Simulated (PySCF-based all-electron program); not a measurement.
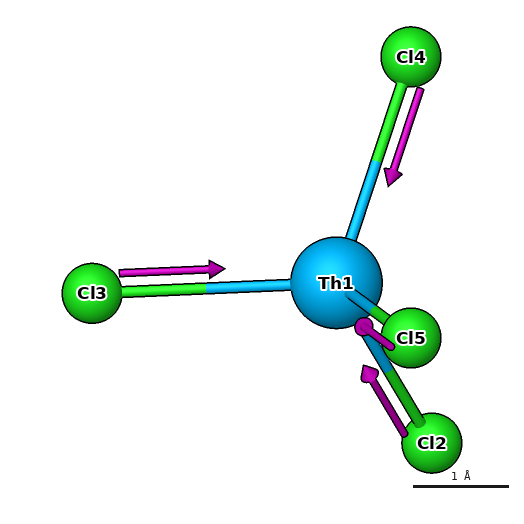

Arrows show the forces on the atoms, 3 Å of arrow for 1 eV/Å; forces under a tenth of the largest aren't drawn. Charge 0, singlet. Level of theory: HSE06, all-electron, scalar-relativistic (Koelling-Harmon), large uncontracted Gaussian sets (PySCF-based all-electron program).

List the force components in the frame of the picture (x right, y up, z towards the viewer), in eV/Å.

| atom | Fx | Fy | Fz |
| --- | --- | --- | --- |
| Th1 | 0.00 | 0.00 | 0.00 |
| Cl2 | −0.15 | 0.25 | 0.24 |
| Cl3 | 0.38 | 0.02 | 0.02 |
| Cl4 | −0.12 | −0.35 | 0.09 |
| Cl5 | −0.12 | 0.09 | −0.35 |
